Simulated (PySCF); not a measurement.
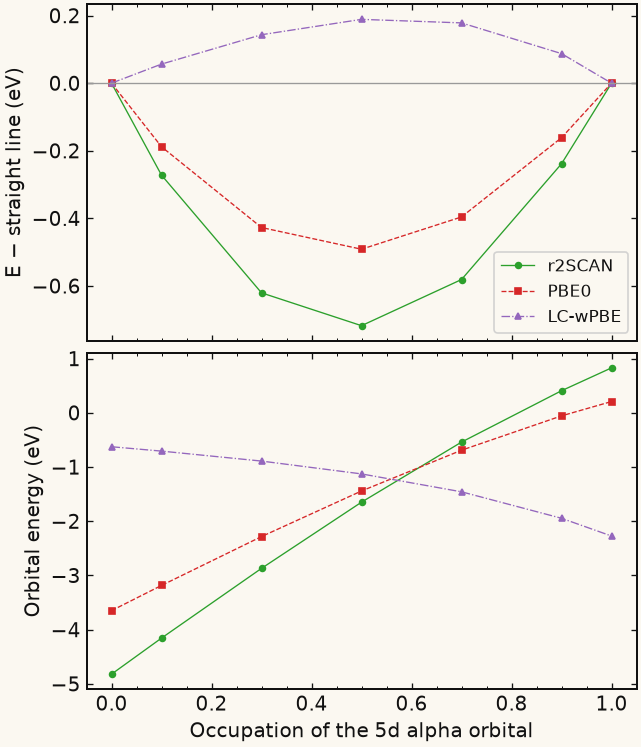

One 5d alpha orbital of W⁻ ([Xe] 4f¹⁴ 5d⁵ 6s²) is emptied in steps. The plot gives the energy less the straight line between the integer ends; the lower panel gives the orbital energy. PySCF, aug-cc-pVDZ-PP with a 60-electron core potential, unrestricted single determinants, no spin-orbit coupling.

Question: What do the curves say about each method?

Answer: r2SCAN: convex (delocalisation error), largest departure −0.72 eV, removal energy 1.767 eV, orbital energy from 0.829 eV when full to −4.82 eV when empty; PBE0: convex (delocalisation error), largest departure −0.49 eV, removal energy 1.536 eV, orbital energy from 0.208 eV when full to −3.65 eV when empty; LC-wPBE: concave (localisation error), largest departure 0.19 eV, removal energy 1.231 eV, orbital energy from −2.27 eV when full to −0.627 eV when empty. The measured removal energy is 0.8163 eV. The exact energy is a straight line between whole electron numbers.

Time and hardware: 3 timed runs behind this took 6.8 to 15 s of wall time each, on one thread of Arm Neoverse V1. The hosts were shared with other jobs.
